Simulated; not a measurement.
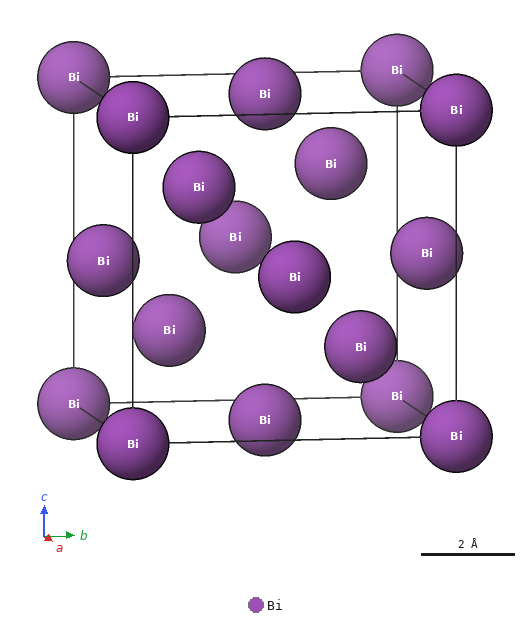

The structure as given in the input (spheres-only view of the cell 4 times as large as that of the calculation, set on its symmetry axes, seen slightly off an axis).

Run report: Bi, geometry relaxation

System: Bi (Fd-3m, 2 atoms in the cell).
Method: DFT PBEsol, scalar-relativistic, plane waves, PAW, no spin polarisation.

The structure was built on a prototype by a generator; it need not be a known phase.

**The program's output**
```
Engine: dft, aarch64-unknown-linux-gnu
Pseudopotentials: kind: paw
Pseudopotential: Bi, paw, valence charge 15, recommended cutoff 420 eV (normal), Bi.paw
Functional definition: PBEsol
  exchange = pbesol_x
  correlation = pbesol_c
Crystal: 2 atoms, lattice volume = 90.860 Å³
Basis set: ecut = 420 eV, 1807 PW (Γ), exchange–correlation on 72×72×72 points (8 copies of the dense FFT grid, shifted against one another)
Bands: 19, of which v1, the nominal top of the filled ones, is band 15 counted from 1 (14 counted from 0)
Symmetry: 48 space group operations
Space group: Fd-3m (ITA 227), of the structure as read, at distance tolerance 4.5e-5 Å
k-points: 47 of 1000
Non-local potential: Bi, projectors of the file, l = 0: 2, l = 1: 2, l = 2: 2, l = 3: 2
PAW form: soft (Blöchl's): semilocal exchange-correlation on the pseudo side does not see the compensation charge
PAW frozen core: Bi, regenerated for the run's functional, and the local potential with it (the file was generated under x = pbe(κ = 0.804, μ = 0.2195149727645171), c = pbe(β = 0.06672455060314922))
PAW one-centre angular grid: Bi, 590 points (default); XC on 64 Gauss nodes
Initial density: superposition of atomic densities (neutral atoms: chi_scale 0, normalization atom), corrected by the library's trained network
Initial wavefunctions: pseudopotential atomic-orbital guess
Functional: x = pbesol(κ = 0.804, μ = 0.12345679012345678), c = pbesol(β = 0.046)
SCF iter   1: F=—  HF=-24483.455809 eV  |F-HF|=—  |Δ(HF+E_count)|=         —  Δρ=1.26e-3  dr2=9.15e-4  ethr=1.77e-3  ⟨swp⟩=5.9  Hψ=4683  notcnv=0
preconditioner: auto → LDOS  [metal: Δε(μ)=0.027 eV  Ē_g=19.951 eV  σ=0.100 eV  W_gap=0.15  n_scr=14 (ndim 8)  ℏωp=21.3 eV  f_vac=0.135  D(μ)=1.37/eV (n_scr^D=8)  β→1.0]
SCF iter   2: F=—  HF=-24483.455738 eV  |F-HF|=—  |Δ(HF+E_count)|=   7.10e-5  Δρ=3.77e-4  dr2=1.35e-4  ethr=3.05e-6  ⟨swp⟩=2.1  Hψ=2001  notcnv=0
SCF iter   3: F=—  HF=-24483.455685 eV  |F-HF|=—  |Δ(HF+E_count)|=   5.39e-5  Δρ=1.40e-4  dr2=1.14e-5  ethr=4.51e-7  ⟨swp⟩=2.0  Hψ=1601  notcnv=0
SCF iter   4: F=—  HF=-24483.455677 eV  |F-HF|=—  |Δ(HF+E_count)|=   7.78e-6  Δρ=1.95e-5  dr2=4.95e-7  ethr=3.79e-8  ⟨swp⟩=2.0  Hψ=1583  notcnv=0
iter 5 did not close the SCF: its close was put off for the readings that it lacked (scf_convergence_deferred on its scf_iter line)
SCF iter   5: F=-24483.455677 eV  HF=-24483.455677 eV  |F-HF|=9.86e-9  |Δ(HF+E_count)|=   1.85e-7  Δρ=3.81e-6  dr2=2.81e-8  ethr=1.65e-9  ⟨swp⟩=2.1  Hψ=1085  notcnv=0
SCF iter   6: F=-24483.455677 eV  HF=-24483.455677 eV  |F-HF|=9.09e-11  |Δ(HF+E_count)|=   3.76e-9  Δρ=4.31e-7  dr2=4.82e-10  ethr=9.38e-11  ⟨swp⟩=7.0  Hψ=6098  notcnv=0
SCF 1 converged in 6 iterations: F = -24483.455677 eV  dr2 = 4.82e-10
  greatest PAW one-centre occupation: 0.987 electrons in one spin orbital (limit 2), on the Bi atom at site 1 (counted from 0), in its partial waves of l = 2
relax step   1: F+E_penalty+E_count = -24483.45567692 eV  Δ(F+E_penalty+E_count) = +0.000e0 eV  max|allowed force component| = 1.850e-17 eV/Å  Δτ_max = 0.0000 Å  P = +0.403 GPa  Ω = 90.860 Å³  (6 SCF iters, dr2 threshold 1.00e-7 eV, accepted)
Crystal: 2 atoms, lattice volume = 92.300 Å³
Initial density: handed on by an earlier stage of this run
Initial wavefunctions: those handed on with the density
iter 1 solved again at ethr=4.23e-7 eV; its pass at ethr=3.10e-3 eV (dr2=1.27e-4 eV) is discarded
SCF iter   1: F=—  HF=-24483.456770 eV  |F-HF|=—  |Δ(HF+E_count)|=         —  Δρ=1.82e-4  dr2=3.94e-5  ethr=4.23e-7  ⟨swp⟩=3.0  Hψ=5920  notcnv=0
preconditioner: auto → LDOS  [metal: Δε(μ)=0.031 eV  Ē_g=19.915 eV  σ=0.100 eV  W_gap=0.17  n_scr=14 (ndim 8)  ℏωp=21.2 eV  f_vac=0.144  D(μ)=1.38/eV (n_scr^D=8)  β→1.0]
SCF iter   2: F=—  HF=-24483.456762 eV  |F-HF|=—  |Δ(HF+E_count)|=   7.32e-6  Δρ=5.00e-5  dr2=4.73e-6  ethr=1.31e-7  ⟨swp⟩=2.2  Hψ=1604  notcnv=0
SCF iter   3: F=—  HF=-24483.456762 eV  |F-HF|=—  |Δ(HF+E_count)|=   9.22e-7  Δρ=3.67e-5  dr2=8.96e-7  ethr=1.58e-8  ⟨swp⟩=2.0  Hψ=1603  notcnv=0
SCF iter   4: F=-24483.456761 eV  HF=-24483.456761 eV  |F-HF|=1.42e-8  |Δ(HF+E_count)|=   3.13e-7  Δρ=5.56e-6  dr2=5.08e-8  ethr=6.67e-10  ⟨swp⟩=11.4  Hψ=7546  notcnv=0
SCF 2 converged in 4 iterations: F = -24483.456761 eV  dr2 = 5.08e-8
  Residual-converged pass: ⟨swp⟩=1.1  Hψ=1084  notcnv=0  max |occ|·‖R‖ = 7.1e-9 eV (tolerance 1.0e-8 eV)  dr2=5.08e-8  dr2_onsite=2.65e-9  max |Δocc| = 1.3e-9
relax step   2: F+E_penalty+E_count = -24483.45676125 eV  Δ(F+E_penalty+E_count) = -1.084e-3 eV  max|allowed force component| = 5.274e-16 eV/Å  Δτ_max = 0.0000 Å  P = -0.116 GPa  Ω = 92.300 Å³  energy of the carried Pulay correction = -1.681e-4 eV  (4 SCF iters, dr2 threshold 2.00e-7 eV, accepted)
Crystal: 2 atoms, lattice volume = 91.973 Å³
iter 1 solved again at ethr=2.13e-8 eV; its pass at ethr=3.10e-3 eV (dr2=6.38e-6 eV) is discarded
SCF iter   1: F=—  HF=-24483.456920 eV  |F-HF|=—  |Δ(HF+E_count)|=         —  Δρ=4.32e-5  dr2=1.81e-6  ethr=2.13e-8  ⟨swp⟩=3.7  Hψ=5790  notcnv=0
preconditioner: auto → LDOS  [metal: Δε(μ)=0.030 eV  Ē_g=19.926 eV  σ=0.100 eV  W_gap=0.17  n_scr=14 (ndim 8)  ℏωp=21.2 eV  f_vac=0.143  D(μ)=1.38/eV (n_scr^D=8)  β→1.0]
SCF iter   2: F=—  HF=-24483.456921 eV  |F-HF|=—  |Δ(HF+E_count)|=   1.52e-6  Δρ=1.36e-5  dr2=2.51e-7  ethr=6.04e-9  ⟨swp⟩=2.1  Hψ=1501  notcnv=0
SCF iter   3: F=—  HF=-24483.456921 eV  |F-HF|=—  |Δ(HF+E_count)|=   7.31e-8  Δρ=8.64e-6  dr2=4.84e-8  ethr=8.37e-10  ⟨swp⟩=2.0  Hψ=1602  notcnv=0
SCF iter   4: F=-24483.456921 eV  HF=-24483.456921 eV  |F-HF|=5.28e-10  |Δ(HF+E_count)|=   1.95e-8  Δρ=1.08e-6  dr2=2.24e-9  ethr=1.13e-10  ⟨swp⟩=9.7  Hψ=6476  notcnv=0
SCF 3 converged in 4 iterations: F = -24483.456921 eV  dr2 = 2.24e-9
relax step   3: F+E_penalty+E_count = -24483.45692095 eV  Δ(F+E_penalty+E_count) = -1.597e-4 eV  max|allowed force component| = 5.551e-16 eV/Å  Δτ_max = 0.0000 Å  P = -0.003 GPa  Ω = 91.973 Å³  energy of the carried Pulay correction = -1.301e-4 eV  (4 SCF iters, dr2 threshold 3.39e-8 eV, accepted)
Initial wavefunctions: pseudopotential atomic-orbital guess (no wavefunctions were taken with the density)
iter 1 solved again at ethr=9.08e-8 eV; its pass at ethr=3.10e-3 eV (dr2=2.72e-5 eV) is discarded
SCF iter   1: F=—  HF=-24483.456981 eV  |F-HF|=—  |Δ(HF+E_count)|=         —  Δρ=6.17e-5  dr2=1.00e-7  ethr=9.08e-8  ⟨swp⟩=3.3  Hψ=7397  notcnv=0
SCF iter   2: F=—  HF=-24483.457040 eV  |F-HF|=—  |Δ(HF+E_count)|=   5.84e-5  Δρ=1.72e-6  dr2=1.83e-9  ethr=3.35e-10  ⟨swp⟩=2.4  Hψ=1670  notcnv=0
SCF iter   3: F=—  HF=-24483.457040 eV  |F-HF|=—  |Δ(HF+E_count)|=  8.08e-10  Δρ=7.99e-7  dr2=5.65e-10  ethr=6.09e-12  ⟨swp⟩=2.1  Hψ=1610  notcnv=0
SCF iter   4: F=—  HF=-24483.457040 eV  |F-HF|=—  |Δ(HF+E_count)|=  1.78e-10  Δρ=1.24e-7  dr2=3.42e-11  ethr=1.88e-12  ⟨swp⟩=2.0  Hψ=1602  notcnv=0
SCF iter   5: F=-24483.457040 eV  HF=-24483.457040 eV  |F-HF|=1.09e-11  |Δ(HF+E_count)|=  1.16e-10  Δρ=2.40e-8  dr2=1.68e-12  ethr=1.00e-12  ⟨swp⟩=7.7  Hψ=4820  notcnv=0
SCF 4 converged in 5 iterations: F = -24483.457040 eV  dr2 = 1.68e-12
relax step   4: F+E_penalty+E_count = -24483.45703968 eV  Δ(F+E_penalty+E_count) = -1.187e-4 eV  max|allowed force component| = 6.476e-16 eV/Å  Δτ_max = 0.0000 Å  P = -0.003 GPa  Ω = 91.973 Å³  stress off target by 3.15e-3 GPa  SCF on the basis re-selected at this cell (its energy is not comparable with the rows above)  (5 SCF iters)
```

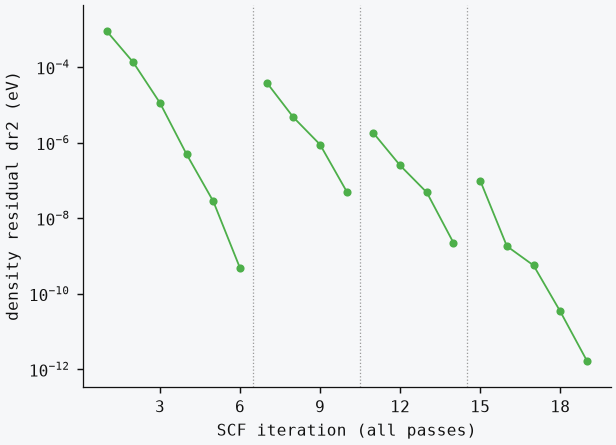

Convergence of the self-consistent field: density residual dr2 against the SCF iteration. The dotted lines part the SCF passes of the relaxation: geometry steps, rejected trials and re-solves on a re-selected basis. The passes take 6, 4, 4 and 5 iterations.

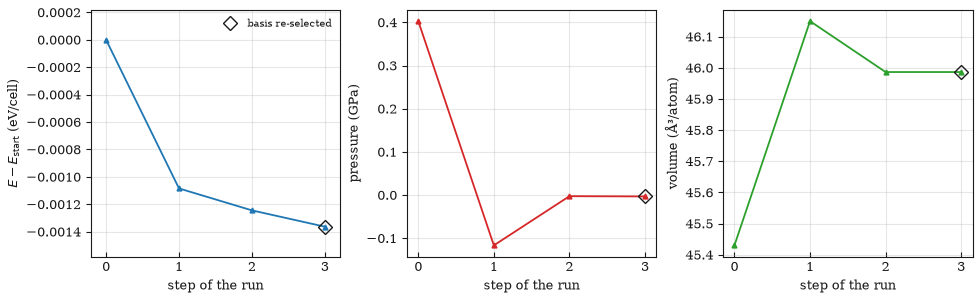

Progress of the relaxation, step by step (the first geometry is step 0 here and step 1 in the log). The atoms keep their places relative to the cell (all moves are under 0.005 Å). Cell: a = b = c 7.136 → 7.165 Å (+0.4 %). Volume +1.2 %. Distances before and after: Bi1–Bi2 3.090 → 3.103 Å. The space group stays Fd-3m (No. 227). Over 2 geometry steps the energy falls by 1.2 meV per cell of the calculation. All forces vanish by symmetry, so only the cell relaxes. Pressure: 0.40 GPa at the start and 0.00 GPa at the end. A last SCF at the same geometry on a re-selected plane-wave basis shifts the energy by −0.1 meV per cell of the calculation. (Atoms are counted from 1 in the order of the input.)

```
basis re-selected at this cell: Δ(F+E_penalty+E_count) = -1.187e-4 eV, ΔP = -0.001 GPa vs the last step (what re-selecting the basis moved, of the pressure what is left beyond the Pulay correction that the steps carried, after the strain that the cell walked since its last selection, with what the two solves' SCF thresholds leave and, on support functions, any second-order correction that the steps lacked; it is no measure of the basis error at this ecutwfc). This SCF's stress stands 3.15e-3 GPa from its target on what of the cell is left free (relax.cell.stress_tol is 5.00e-2 GPa) and its largest allowed force component is 6.48e-16 eV/Å (relax.f_tol is 5.00e-3 eV/Å): within both
SCF converged after 5 iterations
Free energy (F): -24483.457040 eV
Harris-Foulkes:  -24483.457040 eV  (|F-HF|=1.09e-11)
Internal energy: -24483.450138 eV  (E = F + TS)
E sigma→0 (E₀):  -24483.453589 eV
Entropy (-TS):   -0.006902 eV (-3.451 meV/atom)
Fermi energy:    6.318536 eV
--- Per-component energies (eV) ---
  E_band       = -316.209348
  E_kinetic    = 605.044721
  E_local      = -3731.596332  (includes V_loc(G=0)·N_el)
  E_nonlocal   = 1122.460223
  E_hartree    = 1274.356025
  E_xc         = -299.582434
  E_vxc        = -286.984972  (∫ρ·V_xc dr)
  E_paw        = -21018.603298  (= ΣΔE_a)
  E_vpaw       = -573.844172  (= ΣTr[D̂ρ^β])
  E_aug_tail   = -0.000928  (compensation charges beyond the density's cutoff)
  E_ewald      = -2435.707620
  E_core_change = 0.179504  (= ΣΔE_core)
  E_smearing   = -0.006902  (= −TS)
  E_closure    = 0.000000  (closes the sum)
  Σ components = -24483.457040   (vs F -24483.457040, Δ=0.00e0)
--- Forces (eV/Å), atoms counted from 1 ---
  atom   1  Bi     0.00000000     0.00000000     0.00000000
  atom   2  Bi    -0.00000000    -0.00000000    -0.00000000
  max |Σ_I F_I| component: 1.67e-16 eV/Å
--- Stress (GPa, compression-positive) ---
       -0.003151      -0.000000      -0.000000
       -0.000000      -0.003151      -0.000000
       -0.000000      -0.000000      -0.003151
  P = ⅓ Tr σ = -0.0032 GPa (-0.032 kbar)
--- Band table (eV; the first three rows and the last of 47) ---
  k-point 0: bands = ["-16.3926", "-16.3926", "-16.3926", "-16.3453", "-16.3453", "-16.1580", "-16.1580", "-16.1473", "-16.1473", "-16.1473", "-6.2576", "-1.2972", "5.0547", "5.0547", "5.0547", "7.2678", "7.2678", "7.2678", "9.5851"]
  k-point 1: bands = ["-16.3966", "-16.3966", "-16.3908", "-16.3397", "-16.3397", "-16.1676", "-16.1676", "-16.1496", "-16.1389", "-16.1389", "-6.1943", "-1.4591", "4.9323", "4.9396", "4.9396", "7.3663", "7.4272", "7.4272", "10.0267"]
  k-point 2: bands = ["-16.4042", "-16.4042", "-16.3860", "-16.3282", "-16.3282", "-16.1802", "-16.1802", "-16.1559", "-16.1290", "-16.1290", "-6.0117", "-1.8836", "4.6113", "4.6937", "4.6937", "7.7732", "7.7732", "7.8443", "10.9094"]
  k-point 46: bands = ["-16.4345", "-16.4345", "-16.3005", "-16.3005", "-16.2536", "-16.2536", "-16.2269", "-16.2269", "-16.0953", "-16.0953", "-4.2973", "-4.2973", "3.0996", "3.0996", "6.9008", "6.9008", "9.4570", "9.4570", "12.6786"]
--- Relaxed structure (3 steps of the walk, 3 accepted, 1 SCFs on fresh bases) ---
  F+E_penalty+E_count = -24483.45703968 eV   max|allowed force component| = 6.476e-16 eV/Å   (the final SCF, on the basis selected at the relaxed cell)
  cell:  # Å, volume = 91.9728 Å³
    - [5.304361901432324e-34, 3.5826951954266075, 3.5826951954266075]
    - [3.5826951954266075, 1.4840271045808405e-33, 3.5826951954266075]
    - [3.5826951954266075, 3.5826951954266075, 7.788355767468925e-34]
  atoms:
    - { symbol: Bi, position: [1.0823100043580358e-35, -1.1427506929130956e-34, 5.130430540138745e-35] }
    - { symbol: Bi, position: [0.25, 0.25, 0.25] }
```

**Trajectory as extended XYZ (Å, eV, eV/Å), 4 frames, from step=1 to step=4**
```
2
Lattice="0.0000 3.5682 3.5682 3.5682 0.0000 3.5682 3.5682 3.5682 0.0000" Properties=species:S:1:pos:R:3:forces:R:3 step=1 energy=-24483.45568 pressure_GPa=0.40
Bi    0.0000    0.0000    0.0000    0.0000   0.0000   0.0000
Bi    1.7841    1.7841    1.7841    0.0000   0.0000   0.0000
2
Lattice="0.0000 3.5869 3.5869 3.5869 0.0000 3.5869 3.5869 3.5869 0.0000" Properties=species:S:1:pos:R:3:forces:R:3 step=2 energy=-24483.45676 pressure_GPa=-0.12
Bi    0.0000    0.0000    0.0000    0.0000   0.0000   0.0000
Bi    1.7935    1.7935    1.7935    0.0000   0.0000   0.0000
2
Lattice="0.0000 3.5827 3.5827 3.5827 0.0000 3.5827 3.5827 3.5827 0.0000" Properties=species:S:1:pos:R:3:forces:R:3 step=3 energy=-24483.45692 pressure_GPa=-0.00
Bi    0.0000    0.0000    0.0000    0.0000   0.0000   0.0000
Bi    1.7913    1.7913    1.7913    0.0000   0.0000   0.0000
2
Lattice="0.0000 3.5827 3.5827 3.5827 0.0000 3.5827 3.5827 3.5827 0.0000" Properties=species:S:1:pos:R:3:forces:R:3 step=4 energy=-24483.45704 pressure_GPa=-0.00
Bi    0.0000    0.0000    0.0000    0.0000   0.0000   0.0000
Bi    1.7913    1.7913    1.7913    0.0000   0.0000   0.0000
```

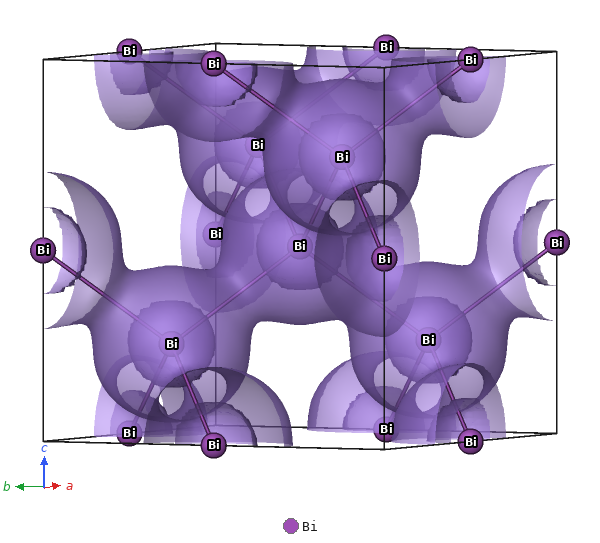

Isosurface of the ELF at 0.4 (purple), seen at an oblique angle. Core shells and regions of very low density are left out. Sticks mark near contacts. The outline is the cell set on symmetry axes. Along the contacts the grid gives the following. Bi–Bi (3.10 Å): the ELF is about 0.45 at the midpoint (nearly free electrons, as in a simple metal). In a PAW calculation such maps are meaningful between the atoms, not at the nuclei.

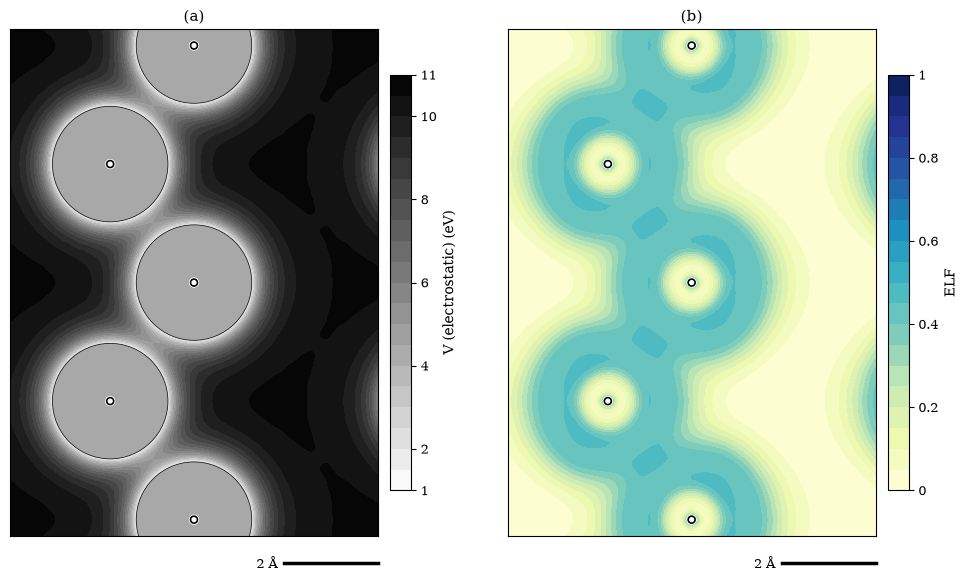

(a) electrostatic potential energy of an electron; (b) ELF on the (110) plane of the conventional cell. Circles mark the nuclei in the plane (Bi). Grey discs, where drawn, cover atomic cores. Bi–Bi (3.10 Å): the ELF is about 0.45 at the midpoint, which marks metallic bonding. The strong features right at Bi lie inside the PAW spheres (semicore, d or f shells) and say nothing about bonding. Outside the cores the potential energy rises away from the atoms and is highest about 3.1 Å from the nearest atoms; outside the discs it spans about 9 eV, and its zero is arbitrary.

This output came from the following input.

**Input**
```yaml
crystal:
  lattice:
    - [0.0, 3.5681928083, 3.5681928083]
    - [3.5681928083, 0.0, 3.5681928083]
    - [3.5681928083, 3.5681928083, 0.0]
  atoms:
    - { symbol: Bi, position: [0.0, 0.0, 0.0] }
    - { symbol: Bi, position: [0.25, 0.25, 0.25] }
basis:
  ecutwfc: 420
kpoints:
  mp_grid: { grid: [10, 10, 10] }
hamiltonian:
  xc: pbesol
scf:
  occupations: { method: gaussian, width: 0.1 }
output:
  forces: true
  stress: true
  eigenvalues: true
  write_density: true
  write_potential: true
  elf: true
  volumetric_format: npy
relax:
  adjacent_minimum: "off"
  f_tol: 0.005
  max_steps: 80
  cell: { stress_tol: 0.05 }
```

Command:
```bash
dft run input.yaml --threads 1 --pin off --max-ram 2560MiB --backend cpu --events-out ev --progress --plain --runs-dir out
```

**Summary**

| quantity | value |
| --- | --- |
| outcome | converged |
| space group (tolerance 0.01 Å) | Fd-3m (227) |
| electrons treated | 30 |
| free energy | −24483.4570 eV |
| Fermi energy | 6.319 eV |
| gap on the k-point mesh | none (metallic) |
| pressure | 0.00 GPa |
| final volume | 91.97 Å³ |
| largest force (length of the vector) at the end | under 0.001 eV/Å |
| final cell | a = 5.067 Å, b = 5.067 Å, c = 5.067 Å, α = 60.00°, β = 60.00°, γ = 60.00° |
| hardware | 1 thread of Arm Neoverse V1, 112 GiB of memory available, shared host |
| wall time | 24 s |
| peak memory | 0.39 GiB |

**Remarks**

Spin–orbit coupling is left out, which matters for Bi.
